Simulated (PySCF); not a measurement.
## NMR shielding calculation, with input and output: C$_{5}$H$_{4}$

The run: NMR shielding calculation of C$_{5}$H$_{4}$, SMILES C#CC1=CC1. Method and program: GIAO B3LYP/pcSseg-1 NMR shielding, non-relativistic, gas phase (PySCF 2.14.0).

The run did not end well. The geometry comes from this level: GFN2-xTB.

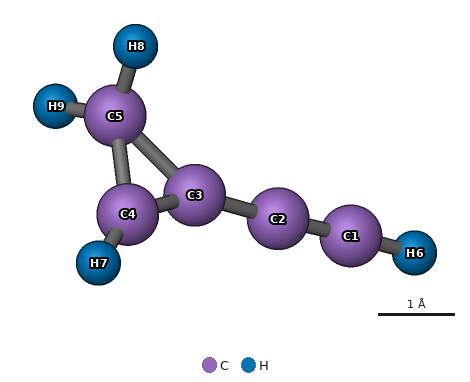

Figure 1. The input geometry (ball-and-stick view, seen at a tilt; atoms are numbered from 1 in the order of the input).

## What the run reported

| quantity | value |
| --- | --- |
| outcome | not converged |
| total energy | −192.723293 hartree |
| HOMO | −7.62 eV |
| LUMO | −3.11 eV |
| dipole moment | 0.63 D |
| hardware | 1 CPU thread, shared host |
| wall time | 0.6 s |
| peak memory | 0.48 GiB |

Some settings of this run were drawn to be unusual or wrong. The run did not converge. At least one of its steps failed, so the values that rest on that step are not results.

## The input
```
{"job": {"kind": "nmr", "xc": "B3LYP", "basis": "pcSseg-1", "pop": false, "scf": {"max_cycle": 1}}, "charge": 0, "multiplicity": 1}
C      2.371355     0.880010    -0.057257
C      1.282717     0.374633     0.041889
C      0.019193    -0.162372     0.120902
C     -0.846661    -1.043192     0.550747
C     -1.406038     0.004416    -0.354702
H      3.329928     1.299244    -0.126645
H     -1.070378    -1.906469     1.125970
H     -2.011985     0.806514     0.054825
H     -1.654569    -0.246790    -1.380908
```

The first line tells a small driver script what to run in PySCF; the rest is the geometry in Å.

Run as:
```bash
OMP_NUM_THREADS=1 python <driver script> task.json out
```

## Log
```
final grid: 77528 points
cycle   1  E = -192.7232931534  dE =  8.497e-01  |g| = 3.472e-01  |ddm| = 2.971e+00
SCF not converged, last energy = -192.7232931534
```

Hardware used: one thread of AMD EPYC 9R14. The machine was shared with other jobs.
